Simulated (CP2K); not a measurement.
# C2HBClF (SMILES C#CB(F)Cl) at PM6

Aim: the vertical ionisation energy of C2HBClF at PM6, from 2 runs. 

The results are computed with CP2K 2026.2.

5 further runs of the same task are left out: 1 that didn't finish, 4 set aside as unsound or not needed.

## Step 1: The molecule

C2HBClF: 6 atoms, total charge 0, spin state singlet. SMILES: `C#CB(F)Cl`. Geometry: relaxed at GFN2-xTB.

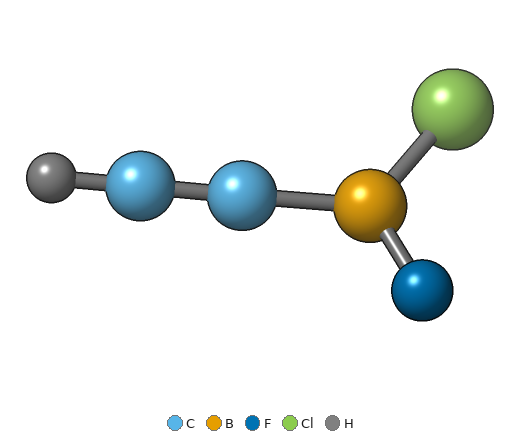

The structure, seen from a chosen angle (carbon blue, boron amber, fluorine blue, chlorine green, hydrogen grey).

## Step 2: The energy at PM6

molecule.inp reads:

```
&GLOBAL
    PROJECT_NAME molecule
    RUN_TYPE ENERGY
    PRINT_LEVEL MEDIUM
&END GLOBAL
&FORCE_EVAL
    METHOD Quickstep
    &DFT
        &QS
            METHOD PM6
            EPS_DEFAULT 1.0E-10
            &SE
                &COULOMB
                    CUTOFF [angstrom] 50
                    RC_RANGE [angstrom] 0
                &END COULOMB
                &EXCHANGE
                    CUTOFF [angstrom] 50
                    RC_RANGE [angstrom] 0
                &END EXCHANGE
            &END SE
        &END QS
        &POISSON
            PERIODIC NONE
            POISSON_SOLVER ANALYTIC
        &END POISSON
        &SCF
            SCF_GUESS ATOMIC
            EPS_SCF 1.0E-06
            MAX_SCF 150
            ADDED_MOS 8
            &DIAGONALIZATION
                ALGORITHM STANDARD
            &END DIAGONALIZATION
            &MIXING
                METHOD DIRECT_P_MIXING
                ALPHA 0.4
            &END MIXING
        &END SCF
        &PRINT
            &MOMENTS
                PERIODIC F
                REFERENCE COM
                MAX_MOMENT 1
            &END MOMENTS
            &MO ON
                ENERGIES T
                OCCUPATION_NUMBERS T
                NDIGITS 6
                &EACH
                    QS_SCF 0
                &END EACH
                ADD_LAST NUMERIC
            &END MO
            &HIRSHFELD OFF
            &END HIRSHFELD
        &END PRINT
    &END DFT
    &SUBSYS
        &CELL
            ABC 13.5 14.3 16.6
            PERIODIC NONE
        &END CELL
        &COORD
            C     -0.319120     0.301380     1.587850
            C     -0.107350     0.034430     0.433280
            B      0.168190    -0.276090    -1.022560
            F     -0.198100    -1.434470    -1.546020
            Cl     0.959580     0.845430    -2.050420
            H     -0.503200     0.529320     2.597870
        &END COORD
        &TOPOLOGY
            &CENTER_COORDINATES
            &END CENTER_COORDINATES
        &END TOPOLOGY
    &END SUBSYS
&END FORCE_EVAL
```

Started as:

```bash
$ OMP_NUM_THREADS=1 cp2k.psmp molecule.inp > molecule.out
```

The program printed:

```text
CP2K| version string:                                       CP2K version 2026.2
[...]
 GLOBAL| Method name                                                        CP2K
[...]
 GLOBAL| Run type                                                         ENERGY
[...]
                             - Atoms:                                          6
[...]
                             - Spherical basis functions:                     26
[...]
 Number of electrons:                                                         26
[...]
     1 P_Mix/Diag. 0.40E+00    0.0     0.92377208       -33.5524321394 -3.36E+01
[...]
    17 DIIS/Diag.  0.68E-07    0.0     0.00000017       -38.2456783550 -4.56E-12
  *** SCF run converged in    17 steps ***
  Core-core repulsion energy [eV]:                           1446.74381837848637
  Core Hamiltonian energy [eV]:                             -1698.17393944745595
  Two-electron integral energy [eV]:                        -1578.57542700895419
  Electronic energy [eV]:                                   -2487.46165295193259
  Total energy [eV]:                                        -1040.71783457344645
  Atomic reference energy [eV]:                              1037.29488237828537
  Heat of formation [kcal/mol]:                               -78.93515907683265
[...]
 SE_DIPOLE| Moment [Debye]          0.18549741      -0.56145564      -1.52928291
 SE_DIPOLE| Derivative [a.u.]       0.00000000       0.00000000       0.00000000
 ENERGY| Total FORCE_EVAL ( QS ) energy [hartree]            -38.245678355042443
[...]
```

Wall time 1.4 s (1 thread of Intel Xeon Platinum 8375C at 2.90GHz (Ice Lake), shared host); peak memory 0.18 GiB.

## Step 3: The doublet cation at the same level

calc.inp reads:

```
&FORCE_EVAL
  METHOD QS
  &DFT
    CHARGE 1
    MULTIPLICITY 2
    UNRESTRICTED_KOHN_SHAM T
    &QS
      METHOD PM6
      EPS_DEFAULT 1.0E-10
      &SE
        &COULOMB
          CUTOFF [angstrom] 50
          RC_RANGE [angstrom] 0
        &END COULOMB
        &EXCHANGE
          CUTOFF [angstrom] 50
          RC_RANGE [angstrom] 0
        &END EXCHANGE
      &END SE
    &END QS
    &POISSON
      PERIODIC NONE
      POISSON_SOLVER ANALYTIC
    &END POISSON
    &SCF
      SCF_GUESS ATOMIC
      EPS_SCF 1.0E-06
      MAX_SCF 40
      &OT ON
        MINIMIZER DIIS
        PRECONDITIONER FULL_ALL
      &END OT
      &OUTER_SCF
        EPS_SCF 1.0E-06
        MAX_SCF 8
      &END OUTER_SCF
    &END SCF
    &PRINT
      &MOMENTS
        PERIODIC F
        REFERENCE COM
        MAX_MOMENT 1
      &END MOMENTS
      &MO_CUBES
        NLUMO 5
        NHOMO -1
        WRITE_CUBE F
      &END MO_CUBES
      &HIRSHFELD OFF
      &END HIRSHFELD
    &END PRINT
  &END DFT
  &SUBSYS
    &CELL
      ABC [angstrom] 13.5 14.3 16.6
      PERIODIC NONE
    &END CELL
    &COORD
      C     -0.319120     0.301380     1.587850
      C     -0.107350     0.034430     0.433280
      B      0.168190    -0.276090    -1.022560
      F     -0.198100    -1.434470    -1.546020
      Cl     0.959580     0.845430    -2.050420
      H     -0.503200     0.529320     2.597870
    &END COORD
    &TOPOLOGY
      &CENTER_COORDINATES
      &END CENTER_COORDINATES
    &END TOPOLOGY
  &END SUBSYS
&END FORCE_EVAL

&GLOBAL
  PROJECT calc
  RUN_TYPE ENERGY
  PRINT_LEVEL MEDIUM
&END GLOBAL
```

Started as:

```bash
$ OMP_NUM_THREADS=1 cp2k.psmp calc.inp > calc.out
```

The program printed:

```text
CP2K| version string:                                       CP2K version 2026.2
[...]
 GLOBAL| Method name                                                        CP2K
[...]
 GLOBAL| Run type                                                         ENERGY
[...]
                             - Atoms:                                          6
[...]
                             - Spherical basis functions:                     26
[...]
 Number of electrons:                                                         13
[...]
     1 OT DIIS     0.15E+00    0.1     0.16919074       -33.1363275844 -3.31E+01
[...]
    13 OT DIIS     0.15E+00    0.0     0.00000095       -37.8351989902 -3.04E-09
  *** SCF run converged in    13 steps ***
  Core-core repulsion energy [eV]:                           1446.74381837848637
  Core Hamiltonian energy [eV]:                             -1643.17902799107014
  Two-electron integral energy [eV]:                        -1666.22582679975653
  Electronic energy [eV]:                                   -2476.29194139094852
  Total energy [eV]:                                        -1029.54812301246216
  Atomic reference energy [eV]:                              1037.29488237828537
  Heat of formation [kcal/mol]:                               178.64452905175133
[...]
 SE_DIPOLE| Moment [Debye]         -1.57644679      -3.38575163       0.25629870
 SE_DIPOLE| Derivative [a.u.]       0.00000000       0.00000000       0.00000000
 *** WARNING in qs_scf_post_se.F:140 :: Printing of MO cube files not ***
 *** implemented for Semi-Empirical method.                           ***
 ENERGY| Total FORCE_EVAL ( QS ) energy [hartree]            -37.835198990234503
[...]
```

It took 3 s on 1 thread of Intel Xeon Platinum 8375C at 2.90GHz (Ice Lake), shared host; peak memory 0.19 GiB.

## Step 4: What came out

At PM6:

| quantity | value |
| --- | --- |
| singlet C2HBClF: total energy | -38.24568 Eh |
| singlet C2HBClF: dipole moment | 1.64 D |
| singlet C2HBClF: HOMO energy | -11.42 eV |
| singlet C2HBClF: LUMO energy | -0.32 eV |
| singlet C2HBClF: HOMO–LUMO gap | 11.10 eV |
| singlet C2HBClF: heat of formation | -78.9 kcal/mol |
| doublet cation: total energy | -37.83520 Eh |
| doublet cation: heat of formation | 178.6 kcal/mol |
| vertical ionisation energy (to the doublet cation) | 11.170 eV |

**Reading.** The vertical ionisation energy comes to 11.17 eV (258 kcal/mol).
